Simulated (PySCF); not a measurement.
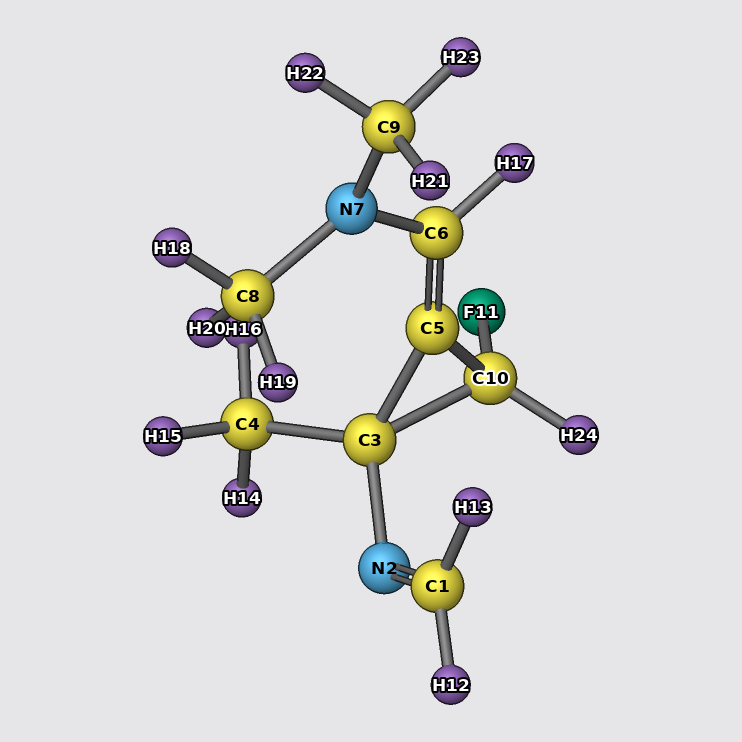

The questions are on isotropic NMR shieldings of the N atoms. Computed geometry: PBE0-D3(BJ)/def2-SVP optimisation. No frequency run is at hand to confirm it as a minimum. Properties computed with GIAO PBE0/pcSseg-1 NMR shielding, non-relativistic, IEF-PCM acetone (PySCF 2.14.0).

List the isotropic NMR shieldings of the N atoms.

| atom | σ (ppm) |
| --- | --- |
| N2 | −146.0 |
| N7 | 175.8 |

Cost: the PBE0/pcSseg-1 NMR shielding run behind this (24 atoms in its input) took 2.2 min of wall time on one thread (processor not recorded).
